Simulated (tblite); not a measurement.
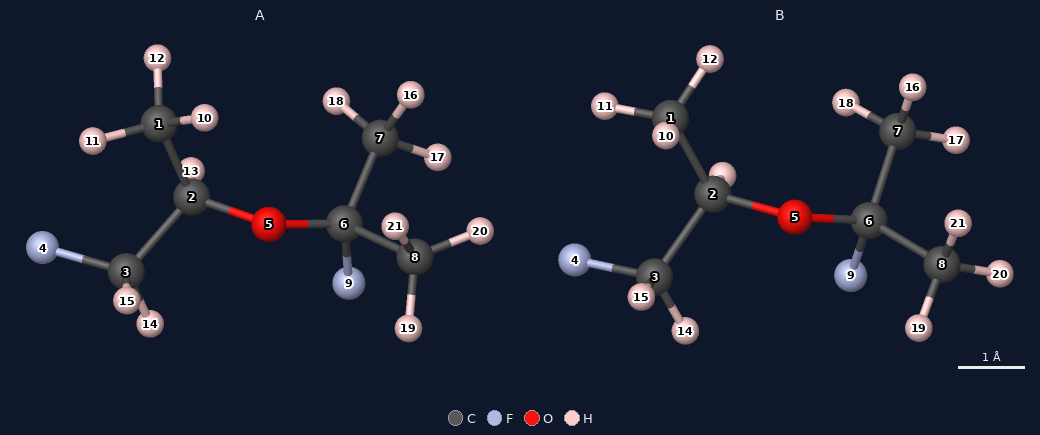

Two geometries of C6H12F2O, drawn at one scale. One is the start of a relaxation, the other its converged end. The picture is a ball-and-stick view, seen face on.

The calculation used GFN2-xTB geometry optimisation, gas phase (tblite). 

Q: Which one is relaxed?

A: Structure B is the relaxed one. The energy falls by 0.905 eV in 98 geometry steps. H11 moves most after the best rigid fit: 1.02 Å. By element the largest moves are H 1.02 Å, F 0.30 Å, O 0.24 Å, C 0.19 Å. Among the contacts that change: C2–O5 1.351 → 1.427 Å, O5–C6 1.336 → 1.385 Å, C8–H21 1.128 → 1.085 Å, C1–H11 1.128 → 1.086 Å. Among the angles between lasting bonds that change: O5–C2–H13 119.5° → 110.7°, H19–C8–H20 117.1° → 109.4°, C7–C6–C8 104.6° → 112.1°. Groups turn about C1–C2 by about 45°, C6–C8 by about 25°.

Timing: the GFN2-xTB geometry optimisation behind this (21 atoms in its input) needed 1.1 s on one thread of Arm Neoverse N1, with a peak memory of 0.18 GiB. The host was shared with other jobs, which can slow a run.
